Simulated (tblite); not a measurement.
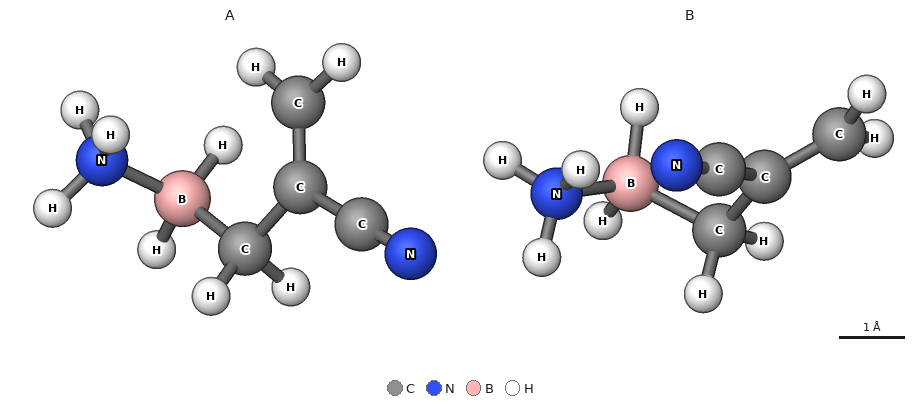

Two geometries of C$_{4}$H$_{9}$BN$_{2}$, drawn at one scale. One is the start of a relaxation, the other its converged end. A ball-and-stick model, seen at a tilt.

Theory: tblite, GFN2-xTB geometry optimisation, gas phase. 

Q: Which geometry has the lower energy?

A: Structure B is the relaxed one. The largest move after the best rigid fit is that of an N atom, 3.29 Å. By element the largest moves are N 3.29 Å, H 2.72 Å, C 1.79 Å, B 0.30 Å. Among the contacts that change: B–N 1.520 → 1.643 Å, B–C 1.581 → 1.647 Å, H–N 1.064 → 1.015 Å, C–C 1.459 → 1.411 Å. Bond angles that change, for instance: C–B–N 114.7° → 106.5°, H–B–H 106.6° → 113.6°, B–N–H 115.9° → 109.1°. Among other motions, groups turn about C–C by about 105°, B–N by about 20°. Over 171 geometry steps the energy falls by 19.9 kcal/mol. Cost: 0.6 s on 1 thread of AMD EPYC 9R45 96-Core Processor, on a shared host.
